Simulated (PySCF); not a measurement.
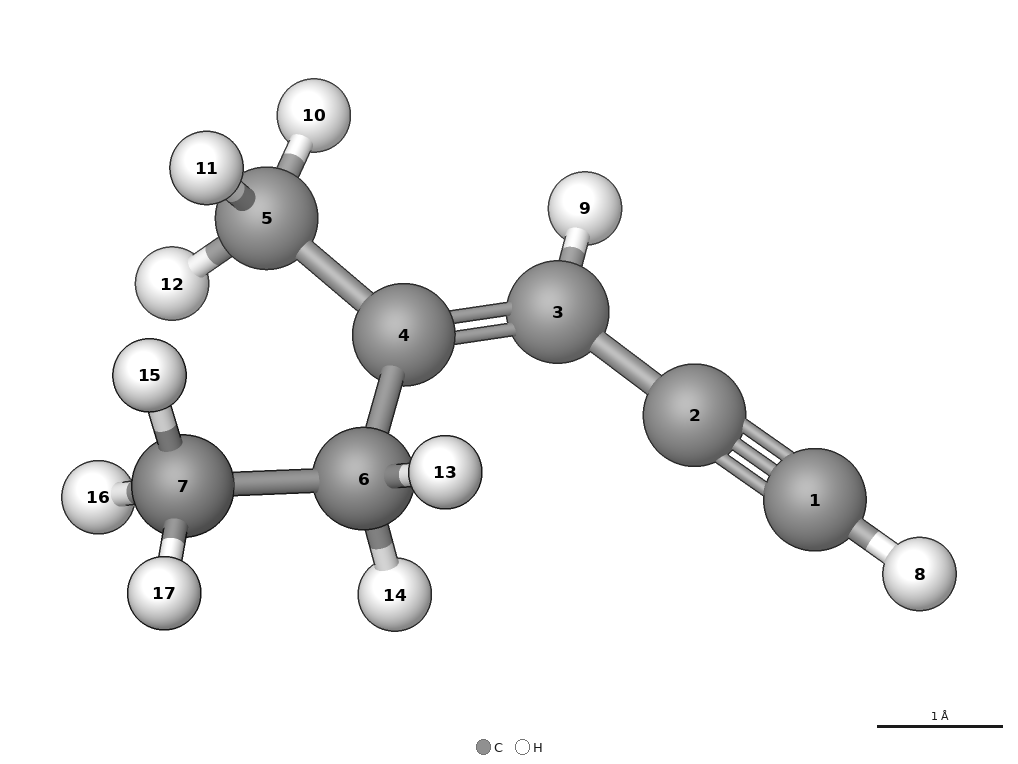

Atoms carry their numbers in the input. Geometry: an image of a reaction path computed with GFN2-xTB, not a minimum.

List the bonds and their lengths.

```csv
bond,length (Å),order
C1–C2,1.201,triple
C1–H8,1.049,single
C2–C3,1.408,single
C3–C4,1.337,double
C3–H9,1.084,single
C4–C5,1.495,single
C4–C6,1.509,single
C5–H10,1.087,single
C5–H11,1.089,single
C5–H12,1.090,single
C6–C7,1.525,single
C6–H13,1.095,single
C6–H14,1.095,single
C7–H15,1.087,single
C7–H16,1.087,single
C7–H17,1.087,single
```

The PBE0/pcSseg-1 NMR shielding run behind this (17 atoms in its input) took 17 s of wall time on one thread of AMD EPYC 7R13, with a peak memory of 0.79 GiB. The host was shared with other jobs.
